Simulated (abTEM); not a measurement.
# High-resolution microscope picture of BaTe along [001]

BaTe in the cubic space group Pm3̄m, with a = 4.264 Å. Simulated picture (abTEM, multislice) for a parallel beam of 100 keV electrons through 13 Å of crystal, with a spherical aberration of 10 µm and a 35 mrad aperture. Underfocus counts as positive. On the right, the intensity at the marked columns in five pictures at separate settings of the focus.

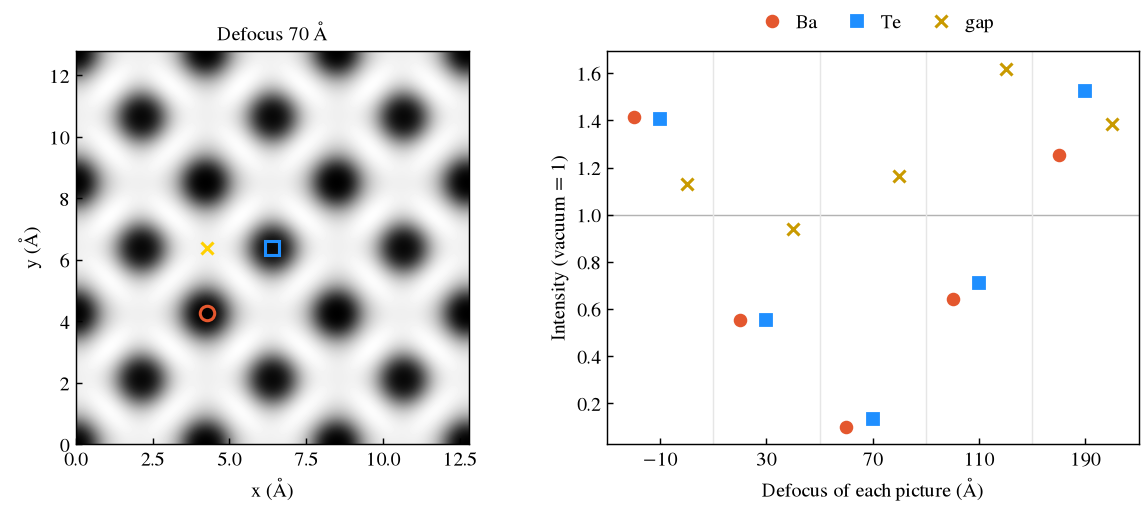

The Te column is dark at a defocus of 70 Å (0.14 of the vacuum level) and bright at 190 Å (1.52). So a spot's brightness alone doesn't tell whether an atom sits there. In the picture shown, the darkest of these places is the Ba column (0.10) and the brightest the gap (1.16). This is not the usual form of BaTe, which has the space group Fm3̄m.

Run time: 3.8 s on 1 thread of Arm Neoverse V2, shared host (abTEM, HRTEM image, BaTe).
